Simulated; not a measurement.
# La on the In site in InP: how the atoms around it move

La on the In site in InP, a crystal with space group F4̄3m: charge state −1, in a supercell of 54 atoms whose total spin moment was set to 1 μB. The atoms were relaxed with r²SCAN.

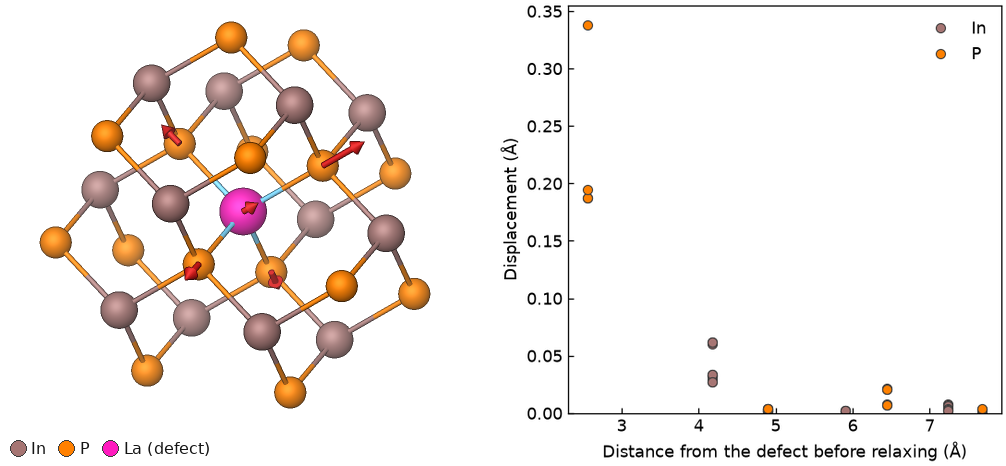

Left: the surroundings of the defect before relaxing, with arrows 4 times as long as the displacements. Right: how far each other atom moves.

The nearest neighbours of the La atom are four P. Their distance from it grows from 2.56 to 2.79 Å on average. La itself leaves the site's centre by 0.13 Å. The largest displacement of another atom is 0.34 Å; beyond 6.3 Å, half the shortest distance between a defect and its periodic image, no atom moves by more than 0.03 Å.

Cost of the run (relaxation of atoms, r2SCAN, spin-polarised, LaIn26P27, 54 atoms, charge -1, k-mesh 2×2×2, cutoff 500 eV): 22 min of wall time on 4 threads of Intel Xeon Platinum 8259CL at 2.50GHz (Skylake/Cascade Lake), shared host.
